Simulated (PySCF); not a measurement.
# C2H6N2SeSi: core binding energies at several levels of theory, part 4 of 4

PySCF 2.14.0. Atoms count from 0. Earlier steps stand in the parts before.

## Step 9: X-ray photoelectron lines: SCAN, X2C

Job settings and geometry (Å):

```
{"job": {"kind": "xps", "basis": "def2-TZVP"}, "charge": 0, "multiplicity": 1}
N     -2.030418    -2.090239    -1.760151
C     -1.487573    -1.343053    -1.058320
Si    -0.580376    -0.166877     0.075720
N     -0.865210     1.408924    -0.538018
C      1.254039    -0.531129     0.009071
Se     2.227453     0.790550     1.083514
H     -1.082797    -0.487823     1.447327
H     -1.804906     1.720418    -0.755072
H     -0.287232     2.164733    -0.182907
H      1.620632    -0.391904    -1.019546
H      1.514646    -1.548833     0.332555
H      1.557763     0.446770     2.349642
```

Method: delta-SCF UKS SCAN, def2-TZVP on the ionised atom, pcseg-1 elsewhere, spin-free X2C.

The log of the run:

```text
ground state, core basis on atom 0 (N), 148 functions
  cycle   1  E = -2902.72020735  |g| = 5.92e-01
  cycle   2  E = -2902.52413703  |g| = 1.07e+00
  cycle   3  E = -2902.77545059  |g| = 3.62e-01
  cycle   4  E = -2902.80424839  |g| = 7.89e-02
  cycle   5  E = -2902.80576238  |g| = 2.12e-02
  cycle   6  E = -2902.80587814  |g| = 3.94e-03
  cycle   7  E = -2902.80588607  |g| = 1.65e-03
  cycle   8  E = -2902.80588719  |g| = 5.14e-04
  cycle   9  E = -2902.80588831  |g| = 1.18e-04
  E(ground) = -2902.85515471 Eh
hole in N 1s of atom 0
  cycle   1  E = -2887.21153412  |g| = 1.78e+00
  cycle   2  E = -2882.75744439  |g| = 2.59e+00
  cycle   3  E = -2886.52672581  |g| = 1.42e+00
  cycle   4  E = -2887.80053002  |g| = 4.29e-01
  cycle   5  E = -2887.82648305  |g| = 4.14e-01
  cycle   6  E = -2887.88584352  |g| = 1.26e-01
  cycle   7  E = -2887.89579725  |g| = 6.59e-02
  cycle   8  E = -2887.90005228  |g| = 2.28e-02
  cycle   9  E = -2887.90044951  |g| = 8.00e-03
  cycle  10  E = -2887.90051870  |g| = 6.00e-03
  cycle  11  E = -2887.90055380  |g| = 3.68e-03
  cycle  12  E = -2887.90056835  |g| = 1.54e-03
  cycle  13  E = -2887.90057176  |g| = 3.99e-04
  E(ion) = -2887.94981494 Eh   <S^2> = 0.8401   hole on atom = 1.000   binding energy = 405.595 eV
ground state, core basis on atom 1 (C), 148 functions
  cycle   1  E = -2902.79645207  |g| = 2.64e-02
  cycle   2  E = -2902.79534625  |g| = 7.44e-02
  cycle   3  E = -2902.79658835  |g| = 8.34e-03
  cycle   4  E = -2902.79660645  |g| = 1.50e-03
  cycle   5  E = -2902.79660591  |g| = 9.27e-04
  cycle   6  E = -2902.79660503  |g| = 1.69e-04
  E(ground) = -2902.84921811 Eh
hole in C 1s of atom 1
  cycle   1  E = -2891.53107536  |g| = 1.46e+00
  cycle   2  E = -2886.18021343  |g| = 2.54e+00
  cycle   3  E = -2887.23848348  |g| = 1.90e+00
  cycle   4  E = -2891.72720927  |g| = 8.69e-01
  cycle   5  E = -2891.10550205  |g| = 8.97e-01
  cycle   6  E = -2892.00867338  |g| = 2.91e-01
  cycle   7  E = -2892.05504902  |g| = 1.60e-01
  cycle   8  E = -2892.06561706  |g| = 6.28e-02
  cycle   9  E = -2892.06813366  |g| = 2.65e-02
  cycle  10  E = -2892.06873113  |g| = 9.71e-03
  cycle  11  E = -2892.06881609  |g| = 4.79e-03
  cycle  12  E = -2892.06885072  |g| = 3.38e-03
  cycle  13  E = -2892.06887264  |g| = 1.68e-03
  cycle  14  E = -2892.06887550  |g| = 8.74e-04
  cycle  15  E = -2892.06887795  |g| = 5.80e-04
  cycle  16  E = -2892.06887850  |g| = 2.71e-04
  E(ion) = -2892.11933379 Eh   <S^2> = 0.8189   hole on atom = 1.000   binding energy = 291.975 eV
ground state, core basis on atom 2 (Si), 150 functions
  cycle   1  E = -2902.82635763  |g| = 6.10e-02
  cycle   2  E = -2902.82273738  |g| = 1.35e-01
  cycle   3  E = -2902.82669840  |g| = 3.85e-02
  cycle   4  E = -2902.82701561  |g| = 3.92e-03
  cycle   5  E = -2902.82701971  |g| = 1.87e-03
  cycle   6  E = -2902.82702266  |g| = 5.49e-04
  cycle   7  E = -2902.82702203  |g| = 1.22e-04
  E(ground) = -2902.83622577 Eh
hole in Si 1s of atom 2
  cycle   1  E = -2833.83924447  |g| = 2.96e+00
  cycle   2  E = -2832.40089657  |g| = 2.31e+00
  cycle   3  E = -2832.96529026  |g| = 1.70e+00
  cycle   4  E = -2834.56209838  |g| = 6.43e-01
  cycle   5  E = -2834.67415722  |g| = 4.50e-01
  cycle   6  E = -2834.77036224  |g| = 9.26e-02
  cycle   7  E = -2834.77506784  |g| = 3.24e-02
  cycle   8  E = -2834.77558133  |g| = 9.74e-03
  cycle   9  E = -2834.77563475  |g| = 3.07e-03
  cycle  10  E = -2834.77564152  |g| = 1.03e-03
  cycle  11  E = -2834.77564110  |g| = 5.34e-04
  cycle  12  E = -2834.77564256  |g| = 2.00e-04
  E(ion) = -2834.79387665 Eh   <S^2> = 0.7519   hole on atom = 1.000   binding energy = 1851.527 eV
hole in Si 2p of atom 2
  cycle   1  E = -2898.51562750  |g| = 1.19e+00
  cycle   2  E = -2897.50042986  |g| = 1.61e+00
  cycle   3  E = -2898.41125179  |g| = 8.94e-01
  cycle   4  E = -2898.76364497  |g| = 3.82e-01
  cycle   5  E = -2898.82440404  |g| = 1.45e-01
  cycle   6  E = -2898.83498007  |g| = 4.74e-02
  cycle   7  E = -2898.83621101  |g| = 1.25e-02
  cycle   8  E = -2898.83628694  |g| = 3.98e-03
  cycle   9  E = -2898.83629749  |g| = 1.14e-03
  cycle  10  E = -2898.83629717  |g| = 4.20e-04
  E(ion) = -2898.85858593 Eh   <S^2> = 0.7514   hole on atom = 1.003   binding energy = 108.237 eV
  2p3/2 = 107.993 eV   2p1/2 = 108.606 eV
ground state, core basis on atom 3 (N), 148 functions
  cycle   1  E = -2902.80623952  |g| = 2.30e-02
  cycle   2  E = -2902.80622347  |g| = 2.19e-02
  cycle   3  E = -2902.80631383  |g| = 1.17e-02
  cycle   4  E = -2902.80633250  |g| = 6.68e-03
  cycle   5  E = -2902.80633996  |g| = 1.55e-03
  cycle   6  E = -2902.80634387  |g| = 1.88e-04
  E(ground) = -2902.85509273 Eh
hole in N 1s of atom 3
  cycle   1  E = -2887.21914449  |g| = 1.80e+00
  cycle   2  E = -2885.69375314  |g| = 2.12e+00
  cycle   3  E = -2887.64916558  |g| = 6.76e-01
  cycle   4  E = -2887.69397333  |g| = 6.40e-01
  cycle   5  E = -2887.85157086  |g| = 3.13e-01
  cycle   6  E = -2887.89760261  |g| = 6.00e-02
  cycle   7  E = -2887.89940134  |g| = 2.02e-02
  cycle   8  E = -2887.89962882  |g| = 7.78e-03
  cycle   9  E = -2887.89966281  |g| = 2.52e-03
  cycle  10  E = -2887.89966608  |g| = 8.39e-04
  cycle  11  E = -2887.89966646  |g| = 2.66e-04
  E(ion) = -2887.94774391 Eh   <S^2> = 0.7634   hole on atom = 1.000   binding energy = 405.650 eV
ground state, core basis on atom 4 (C), 148 functions
  cycle   1  E = -2902.79573850  |g| = 1.90e-02
  cycle   2  E = -2902.79571265  |g| = 2.09e-02
  cycle   3  E = -2902.79581001  |g| = 1.01e-02
  cycle   4  E = -2902.79582432  |g| = 4.83e-03
  cycle   5  E = -2902.79583067  |g| = 1.59e-03
  cycle   6  E = -2902.79583282  |g| = 2.90e-04
  E(ground) = -2902.84594636 Eh
hole in C 1s of atom 4
  cycle   1  E = -2891.50819557  |g| = 1.48e+00
  cycle   2  E = -2890.47470532  |g| = 1.86e+00
  cycle   3  E = -2891.91150831  |g| = 5.74e-01
  cycle   4  E = -2891.93956709  |g| = 5.32e-01
  cycle   5  E = -2892.06397398  |g| = 1.82e-01
  cycle   6  E = -2892.08004239  |g| = 3.47e-02
  cycle   7  E = -2892.08061647  |g| = 1.28e-02
  cycle   8  E = -2892.08069658  |g| = 3.50e-03
  cycle   9  E = -2892.08070634  |g| = 1.29e-03
  cycle  10  E = -2892.08070563  |g| = 6.00e-04
  cycle  11  E = -2892.08070618  |g| = 2.29e-04
  E(ion) = -2892.13031090 Eh   <S^2> = 0.7700   hole on atom = 1.000   binding energy = 291.587 eV
```

It took 47 s on 1 thread of Arm Neoverse V1, shared host; peak memory 0.48 GiB.

Binding energies by hole, beside the orbital energy of the ground state; the difference holds orbital relaxation and, for a density functional, its self-interaction error:

| hole | stands for | environment | ΔSCF (eV; 2p as the shell's mean) | −ε (eV) | ⟨S²⟩ |
| --- | --- | --- | --- | --- | --- |
| N1s on N0 | N0 | nitrile nitrogen | 405.59 | 386.1 | 0.840 |
| C1s on C1 | C1 | nitrile carbon | 291.98 | 274.1 | 0.819 |
| Si1s on Si2 | Si2 | silicon bonded to 2 C, N, H | 1851.53 | 1795.5 | 0.752 |
| Si2p on Si2 | Si2 | silicon bonded to 2 C, N, H | 108.20 | 97.3 | 0.751 |
| N1s on N3 | N3 | nitrogen bonded to Si, 2 H | 405.65 | 386.0 | 0.763 |
| C1s on C4 | C4 | sp3 CH2 bonded to Se and Si | 291.59 | 274.8 | 0.770 |

With the spin-orbit splitting: Si2 2p3/2 107.99, 2p1/2 108.61 eV. The table gives each 2p level as the mean over the whole 2p shell (two parts 2p3/2, one part 2p1/2), which differs a little from the single hole in the log.

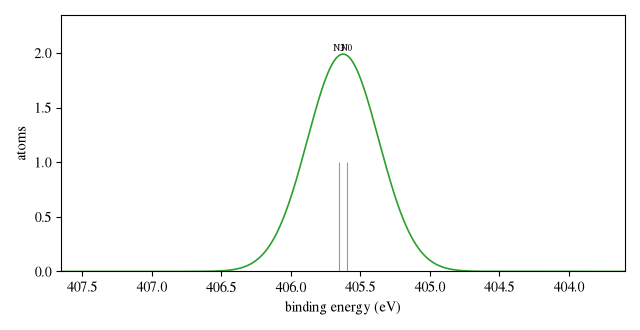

The N1s photoelectron lines, weighted by the number of atoms. Lines are broadened to a width of 0.60 eV (Gaussian).

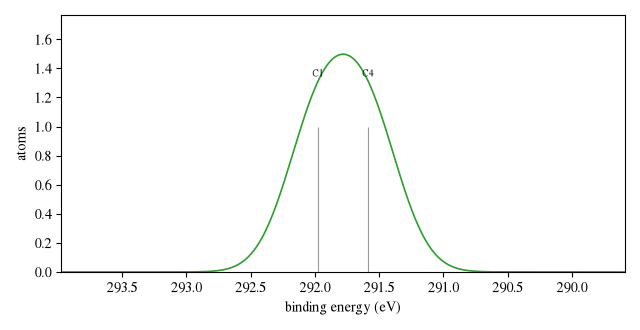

The C1s photoelectron lines, weighted by the number of atoms. Lines are broadened to a width of 0.60 eV (Gaussian).

## Step 10: X-ray photoelectron lines: SCAN, non-relativistic

Same as in step 9 but for these lines:

```diff
@@ -1,2 +1,2 @@
-{"job": {"kind": "xps", "basis": "def2-TZVP"}, "charge": 0, "multiplicity": 1}
+{"job": {"kind": "xps", "x2c": false}, "charge": 0, "multiplicity": 1}
 N     -2.030418    -2.090239    -1.760151
```

With the program's defaults for keys left out, this is: delta-SCF UKS SCAN, pcX-2 on the ionised atom, pcseg-1 elsewhere, non-relativistic.

The log of the run:

```text
ground state, core basis on atom 0 (N), 162 functions
  cycle   1  E = -2880.04419013  |g| = 5.91e-01
  cycle   2  E = -2879.84901370  |g| = 1.07e+00
  cycle   3  E = -2880.09843626  |g| = 3.56e-01
  cycle   4  E = -2880.12550694  |g| = 8.58e-02
  cycle   5  E = -2880.12728575  |g| = 2.21e-02
  cycle   6  E = -2880.12741028  |g| = 3.88e-03
  cycle   7  E = -2880.12741256  |g| = 1.66e-03
  cycle   8  E = -2880.12741665  |g| = 5.14e-04
  cycle   9  E = -2880.12741342  |g| = 1.24e-04
  E(ground) = -2880.17366938 Eh
hole in N 1s of atom 0
  cycle   1  E = -2864.53896041  |g| = 1.84e+00
  cycle   2  E = -2860.04476292  |g| = 2.80e+00
  cycle   3  E = -2864.38198006  |g| = 1.16e+00
  cycle   4  E = -2865.00695147  |g| = 7.53e-01
  cycle   5  E = -2865.01133963  |g| = 5.89e-01
  cycle   6  E = -2865.21473467  |g| = 2.14e-01
  cycle   7  E = -2865.21805964  |g| = 1.87e-01
  cycle   8  E = -2865.24899580  |g| = 3.93e-02
  cycle   9  E = -2865.25002028  |g| = 1.04e-02
  cycle  10  E = -2865.25012181  |g| = 9.20e-03
  cycle  11  E = -2865.25021235  |g| = 5.46e-03
  cycle  12  E = -2865.25025015  |g| = 3.45e-03
  cycle  13  E = -2865.25025932  |g| = 1.17e-03
  cycle  14  E = -2865.25026353  |g| = 5.03e-04
  cycle  15  E = -2865.25026275  |g| = 2.46e-04
  E(ion) = -2865.29658127 Eh   <S^2> = 0.8413   hole on atom = 1.000   binding energy = 404.826 eV
ground state, core basis on atom 1 (C), 162 functions
  cycle   1  E = -2880.11795042  |g| = 4.17e-02
  cycle   2  E = -2880.11748942  |g| = 4.94e-02
  cycle   3  E = -2880.11762088  |g| = 4.21e-02
  cycle   4  E = -2880.11802767  |g| = 5.12e-03
  cycle   5  E = -2880.11803332  |g| = 1.01e-03
  cycle   6  E = -2880.11803399  |g| = 2.30e-04
  E(ground) = -2880.16766297 Eh
hole in C 1s of atom 1
  cycle   1  E = -2868.85477277  |g| = 1.50e+00
  cycle   2  E = -2863.40073319  |g| = 2.72e+00
  cycle   3  E = -2864.74445270  |g| = 1.84e+00
  cycle   4  E = -2869.02715591  |g| = 9.42e-01
  cycle   5  E = -2868.15318366  |g| = 9.66e-01
  cycle   6  E = -2869.35030223  |g| = 2.81e-01
  cycle   7  E = -2869.38984986  |g| = 1.82e-01
  cycle   8  E = -2869.40220144  |g| = 9.71e-02
  cycle   9  E = -2869.40883521  |g| = 3.05e-02
  cycle  10  E = -2869.40961404  |g| = 8.75e-03
  cycle  11  E = -2869.40966704  |g| = 5.89e-03
  cycle  12  E = -2869.40968990  |g| = 4.88e-03
  cycle  13  E = -2869.40971961  |g| = 1.91e-03
  cycle  14  E = -2869.40972636  |g| = 9.27e-04
  cycle  15  E = -2869.40972950  |g| = 5.60e-04
  cycle  16  E = -2869.40972974  |g| = 4.36e-04
  E(ion) = -2869.45762546 Eh   <S^2> = 0.8310   hole on atom = 1.000   binding energy = 291.435 eV
ground state, core basis on atom 2 (Si), 173 functions
  cycle   1  E = -2880.15753198  |g| = 4.15e-02
  cycle   2  E = -2880.15563724  |g| = 9.63e-02
  cycle   3  E = -2880.15773522  |g| = 2.13e-02
  cycle   4  E = -2880.15783040  |g| = 4.69e-03
  cycle   5  E = -2880.15783590  |g| = 1.70e-03
  cycle   6  E = -2880.15783513  |g| = 2.85e-04
  E(ground) = -2880.16485498 Eh
hole in Si 1s of atom 2
  cycle   1  E = -2811.35613027  |g| = 4.32e+00
  cycle   2  E = -2809.95342891  |g| = 2.65e+00
  cycle   3  E = -2808.53798215  |g| = 2.21e+00
  cycle   4  E = -2812.16069715  |g| = 7.09e-01
  cycle   5  E = -2812.20363945  |g| = 6.38e-01
  cycle   6  E = -2812.39566609  |g| = 1.39e-01
  cycle   7  E = -2812.40575372  |g| = 5.61e-02
  cycle   8  E = -2812.40731838  |g| = 1.79e-02
  cycle   9  E = -2812.40747332  |g| = 5.44e-03
  cycle  10  E = -2812.40749179  |g| = 1.48e-03
  cycle  11  E = -2812.40749368  |g| = 6.43e-04
  cycle  12  E = -2812.40749562  |g| = 3.03e-04
  E(ion) = -2812.42235744 Eh   <S^2> = 0.7522   hole on atom = 1.000   binding energy = 1843.367 eV
hole in Si 2p of atom 2
  cycle   1  E = -2875.84863499  |g| = 1.24e+00
  cycle   2  E = -2874.86999060  |g| = 1.65e+00
  cycle   3  E = -2875.76251852  |g| = 8.87e-01
  cycle   4  E = -2876.10299047  |g| = 3.82e-01
  cycle   5  E = -2876.16224018  |g| = 1.49e-01
  cycle   6  E = -2876.17343970  |g| = 4.58e-02
  cycle   7  E = -2876.17453603  |g| = 1.41e-02
  cycle   8  E = -2876.17463349  |g| = 4.89e-03
  cycle   9  E = -2876.17464405  |g| = 1.27e-03
  cycle  10  E = -2876.17464472  |g| = 4.40e-04
  E(ion) = -2876.19360137 Eh   <S^2> = 0.7517   hole on atom = 1.003   binding energy = 108.063 eV
  2p3/2 = 107.816 eV   2p1/2 = 108.434 eV
ground state, core basis on atom 3 (N), 162 functions
  cycle   1  E = -2880.12779597  |g| = 4.95e-02
  cycle   2  E = -2880.12777387  |g| = 2.59e-02
  cycle   3  E = -2880.12781859  |g| = 2.17e-02
  cycle   4  E = -2880.12791458  |g| = 4.90e-03
  cycle   5  E = -2880.12791797  |g| = 2.27e-03
  cycle   6  E = -2880.12791922  |g| = 4.21e-04
  E(ground) = -2880.17366524 Eh
hole in N 1s of atom 3
  cycle   1  E = -2864.54690783  |g| = 1.86e+00
  cycle   2  E = -2862.97825225  |g| = 2.33e+00
  cycle   3  E = -2865.04408450  |g| = 6.12e-01
  cycle   4  E = -2865.02920542  |g| = 6.57e-01
  cycle   5  E = -2865.20395888  |g| = 3.01e-01
  cycle   6  E = -2865.24680328  |g| = 5.57e-02
  cycle   7  E = -2865.24830607  |g| = 1.92e-02
  cycle   8  E = -2865.24850432  |g| = 7.92e-03
  cycle   9  E = -2865.24853875  |g| = 2.55e-03
  cycle  10  E = -2865.24854081  |g| = 8.60e-04
  cycle  11  E = -2865.24854337  |g| = 2.88e-04
  E(ion) = -2865.29383305 Eh   <S^2> = 0.7646   hole on atom = 1.000   binding energy = 404.901 eV
ground state, core basis on atom 4 (C), 162 functions
  cycle   1  E = -2880.11654702  |g| = 4.10e-02
  cycle   2  E = -2880.11650926  |g| = 2.13e-02
  cycle   3  E = -2880.11645637  |g| = 2.58e-02
  cycle   4  E = -2880.11659629  |g| = 1.05e-02
  cycle   5  E = -2880.11662125  |g| = 2.39e-03
  cycle   6  E = -2880.11662452  |g| = 2.77e-04
  E(ground) = -2880.16373365 Eh
hole in C 1s of atom 4
  cycle   1  E = -2868.83228007  |g| = 1.51e+00
  cycle   2  E = -2867.74924910  |g| = 2.03e+00
  cycle   3  E = -2869.29931627  |g| = 4.98e-01
  cycle   4  E = -2869.26887428  |g| = 5.52e-01
  cycle   5  E = -2869.40660215  |g| = 1.72e-01
  cycle   6  E = -2869.42066441  |g| = 3.25e-02
  cycle   7  E = -2869.42112252  |g| = 1.49e-02
  cycle   8  E = -2869.42122077  |g| = 4.75e-03
  cycle   9  E = -2869.42123955  |g| = 1.18e-03
  cycle  10  E = -2869.42124124  |g| = 6.29e-04
  cycle  11  E = -2869.42124187  |g| = 2.25e-04
  E(ion) = -2869.46792252 Eh   <S^2> = 0.7720   hole on atom = 1.000   binding energy = 291.048 eV
```

It took 51 s on 1 thread of Arm Neoverse V1, shared host; peak memory 0.67 GiB.

Binding energies by hole, beside the orbital energy of the ground state; the difference holds orbital relaxation and, for a density functional, its self-interaction error:

| hole | stands for | environment | ΔSCF (eV; 2p as the shell's mean) | −ε (eV) | ⟨S²⟩ |
| --- | --- | --- | --- | --- | --- |
| N1s on N0 | N0 | nitrile nitrogen | 404.83 | 386.0 | 0.841 |
| C1s on C1 | C1 | nitrile carbon | 291.43 | 274.1 | 0.831 |
| Si1s on Si2 | Si2 | silicon bonded to 2 C, N, H | 1843.37 | 1790.4 | 0.752 |
| Si2p on Si2 | Si2 | silicon bonded to 2 C, N, H | 108.02 | 97.3 | 0.752 |
| N1s on N3 | N3 | nitrogen bonded to Si, 2 H | 404.90 | 385.9 | 0.765 |
| C1s on C4 | C4 | sp3 CH2 bonded to Se and Si | 291.05 | 274.7 | 0.772 |

With the spin-orbit splitting: Si2 2p3/2 107.82, 2p1/2 108.43 eV. The table gives each 2p level as the mean over the whole 2p shell (two parts 2p3/2, one part 2p1/2), which differs a little from the single hole in the log.

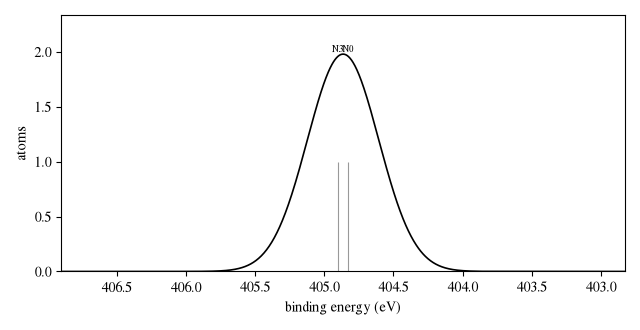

The N1s photoelectron lines, weighted by the number of atoms. Lines are broadened to a width of 0.60 eV (Gaussian).

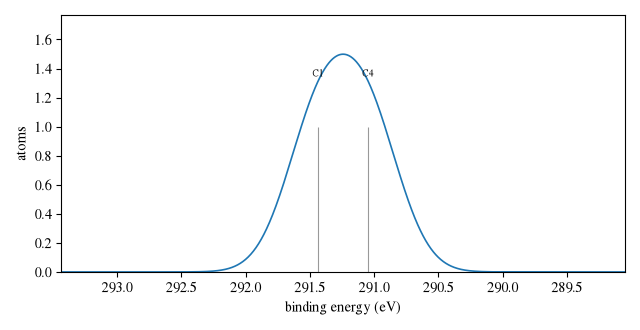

The C1s photoelectron lines, weighted by the number of atoms. Lines are broadened to a width of 0.60 eV (Gaussian).

## Step 11: Outcome

The summary covers parts 1 to 4.

```
                                                  quantity                    value
                                               point group                       C1
                      rotational constants (main isotopes)     4.99, 0.74, 0.67 GHz
                          N1s binding energies, SCAN/pcX-2  N3 405.11, N0 405.03 eV
                          C1s binding energies, SCAN/pcX-2  C1 291.53, C4 291.14 eV
                         Si1s binding energies, SCAN/pcX-2           Si2 1847.71 eV
                         Si2p binding energies, SCAN/pcX-2            Si2 107.97 eV
                         N1s binding energies, B3LYP/pcX-2  N0 405.15, N3 405.02 eV
                         C1s binding energies, B3LYP/pcX-2  C1 291.73, C4 291.14 eV
                        Si1s binding energies, B3LYP/pcX-2           Si2 1846.39 eV
                        Si2p binding energies, B3LYP/pcX-2            Si2 107.96 eV
                          N1s binding energies, PBE0/pcX-2  N0 404.66, N3 404.55 eV
                          C1s binding energies, PBE0/pcX-2  C1 291.20, C4 290.71 eV
                         Si1s binding energies, PBE0/pcX-2           Si2 1845.55 eV
                         Si2p binding energies, PBE0/pcX-2            Si2 107.64 eV
                           N1s binding energies, PBE/pcX-2  N3 404.16, N0 404.07 eV
                           C1s binding energies, PBE/pcX-2  C1 290.56, C4 290.29 eV
                          Si1s binding energies, PBE/pcX-2           Si2 1844.27 eV
                          Si2p binding energies, PBE/pcX-2            Si2 107.18 eV
                           Si1s binding energies, HF/pcX-2           Si2 1848.88 eV
                           Si2p binding energies, HF/pcX-2            Si2 107.68 eV
N1s binding energies, HF/pcX-2 (standing for 1 of 2 atoms)             N3 404.83 eV
C1s binding energies, HF/pcX-2 (standing for 1 of 2 atoms)             C4 290.97 eV
                          N1s binding energies, SCAN/pcX-1  N3 405.14, N0 405.07 eV
                          C1s binding energies, SCAN/pcX-1  C1 291.55, C4 291.15 eV
                         Si1s binding energies, SCAN/pcX-1           Si2 1847.86 eV
                         Si2p binding energies, SCAN/pcX-1            Si2 108.23 eV
                      N1s binding energies, SCAN/def2-TZVP  N3 405.65, N0 405.59 eV
                      C1s binding energies, SCAN/def2-TZVP  C1 291.98, C4 291.59 eV
                     Si1s binding energies, SCAN/def2-TZVP           Si2 1851.53 eV
                     Si2p binding energies, SCAN/def2-TZVP            Si2 108.20 eV
        N1s binding energies, SCAN/pcX-2, non-relativistic  N3 404.90, N0 404.83 eV
        C1s binding energies, SCAN/pcX-2, non-relativistic  C1 291.43, C4 291.05 eV
       Si1s binding energies, SCAN/pcX-2, non-relativistic           Si2 1843.37 eV
       Si2p binding energies, SCAN/pcX-2, non-relativistic            Si2 108.02 eV
```

Single values in the summary come from the first sound run of each kind (SCAN/pcX-2), which need not be the best level. The start of the PBE0/def2-SVP relaxation was shaken at random by about 0.01 Å, so part of the energy gained, and of the first lengths quoted, undoes that. At SCAN/pcX-2: the N1s levels computed lie within 0.08 eV of one another, too close to rank. At SCAN/pcX-2: The C1s levels kept as sound span 0.39 eV, from C4 (sp3 CH2 bonded to Se and Si) up to C1 (nitrile carbon). At B3LYP/pcX-2: The C1s levels kept as sound span 0.58 eV, from C4 (sp3 CH2 bonded to Se and Si) up to C1 (nitrile carbon). At PBE0/pcX-2: The N1s levels kept as sound span 0.11 eV, from N3 (nitrogen bonded to Si, 2 H) up to N0 (nitrile nitrogen). At PBE/pcX-2: The C1s levels kept as sound span 0.27 eV, from C4 (sp3 CH2 bonded to Se and Si) up to C1 (nitrile carbon). At SCAN/pcX-1: the N1s levels computed lie within 0.07 eV of one another, too close to rank. At SCAN/pcX-1: The C1s levels kept as sound span 0.40 eV, from C4 (sp3 CH2 bonded to Se and Si) up to C1 (nitrile carbon). At SCAN/def2-TZVP: C1 (nitrile carbon) binds its C1s electron 0.39 eV more tightly than C4 (sp3 CH2 bonded to Se and Si).
